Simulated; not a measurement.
Input

```
crystal:
  periodic: [false, false, false]
  atoms:
    - {symbol: C, position_ang: [-0.669781, -1.590083, 0.120230]}
    - {symbol: C, position_ang: [-0.107400, -0.370937, 0.119536]}
    - {symbol: Si, position_ang: [0.978138, 0.126180, 1.539654]}
    - {symbol: Al, position_ang: [0.123232, 1.325136, -0.798496]}
    - {symbol: H, position_ang: [1.289244, 1.449694, -1.870958]}
    - {symbol: H, position_ang: [-0.933412, 2.478802, -0.521555]}
    - {symbol: H, position_ang: [1.227022, 1.554720, 0.849126]}
    - {symbol: H, position_ang: [-0.516019, -2.311902, 0.926914]}
    - {symbol: H, position_ang: [-1.317417, -1.943459, -0.683081]}
basis:
  gaussian: {orbitals: def2-TZVPP}
hamiltonian: {xc: pbe0, dispersion: d4}
output: {orbitals: {seedname: orbitals}}
```

Launched as:

```sh
dft run in.yaml --threads 2 --pin off --events-out ev --progress --plain --max-ram 4352MiB
```

Geometry: PBE0-D4/def2-TZVP.

Theory: RKS PBE0-D4/def2-TZVPP.

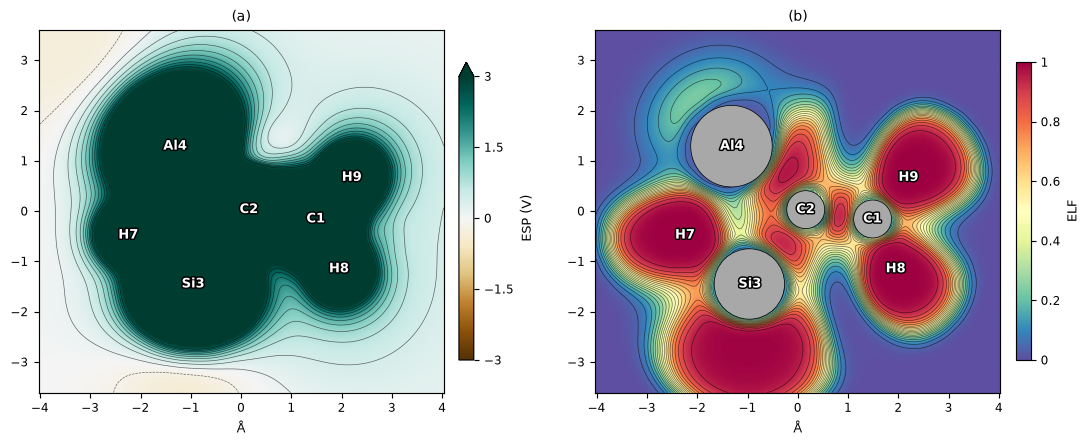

C₂H₅AlSi. (a) electrostatic potential; (b) ELF on the plane of atoms Al4, Si3 and H7. Grey discs cover the atomic cores in the ELF map.

**Interpret the plot.**

The plane passes through C, Si, Al and H nuclei. C–C (1.34 Å): the ELF peaks at about 0.95 between the atoms (a multiple bond). C–Si (1.86 Å): the ELF peaks at about 0.95 between the atoms: a shared electron pair. C–Al (1.94 Å): the ELF peaks at about 0.95 between the atoms: a polar covalent bond. Al–Si (2.76 Å): the ELF is about 0.35 at the midpoint. C–H (1.09 Å): the ELF climbs to about 1 towards the hydrogen, as it does in any bond to H (an ordinary covalent bond to hydrogen). The ELF also peaks beside Si3, away from the bonds: lone-pair regions. Outside the dense part of the molecule the potential is most negative (−0.4 V) near H7.

The PBE0-D4/def2-TZVPP run behind this (9 atoms in its input) needed 4.2 s (wall time) on 2 threads of Arm Neoverse V1. The host was shared with other jobs. The program was a development build.
